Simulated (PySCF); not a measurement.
```xyz
2

Cu    0.0000    0.0000   -0.3496
O     0.0000    0.0000    1.3754
```

All numbers below come from PBE0/cc-pVDZ(-PP), non-relativistic Hamiltonian with scalar-relativistic core potentials where named, at a bond length of 1.725 Å in PySCF.

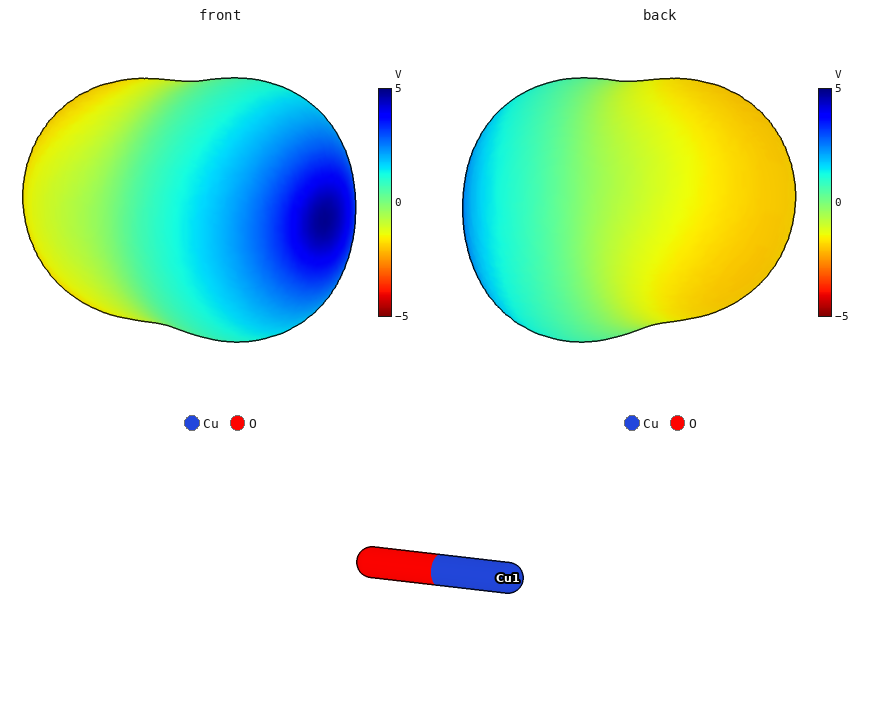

CuO (doublet). The molecular electrostatic potential painted on the density surface at 0.002 e/bohr³, seen from the front and from behind; the colour scale runs from red (negative) to blue (positive). The bare structure is drawn below in the same view.

Describe the electrostatic potential map.

The most negative region (about −2.0 V) lies over O2, the most positive (about +4.6 V) over Cu1. O2 is a likely acceptor of a hydrogen bond.
